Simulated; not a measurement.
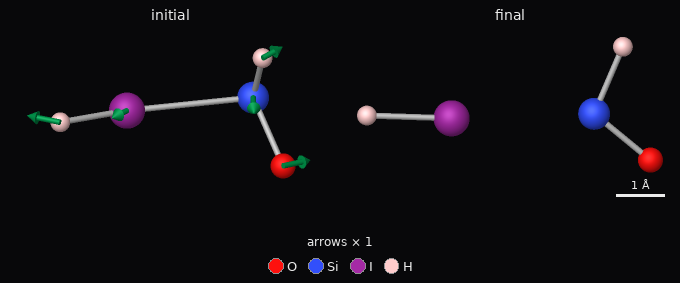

The structure of SiH2OI (charge −1) before (left) and after (right) a relaxation, at one scale. The green arrows give the displacements, at their true length.

A ball-and-stick model, seen at a tilt.

Method: RKS PBE-D4/def2-SVPD. (force threshold 0.03 eV/Å; at most 250 steps)

Q: What changed between the two?

A: The largest moves after the best rigid fit, 0.76 Å, are those of O and H atoms. By element the largest moves are H 0.76 Å, O 0.76 Å, Si 0.71 Å, I 0.53 Å. Among the contacts that change: I–Si 2.745 → 3.036 Å, O–Si 1.716 → 1.597 Å, H–I 1.700 → 1.812 Å, H–Si 1.536 → 1.591 Å. Bond angles that change, for instance: O–Si–H 94.7° → 109.0°. The energy falls by 79.7 kJ/mol in 11 accepted moves (12 points after the start). The largest force component goes from 2.5 to 0.021 eV/Å. The line search rejected the trial step at point 6 of the run, counted from 0.

Timing: the run behind this (5 atoms in its input) took 23 s of wall time on 2 threads of Arm Neoverse V1. Launch command: `dft run in.yaml --threads 2 --pin off --events-out ev --progress --plain --max-ram 4352MiB`. The host was shared, and the program was a development build.
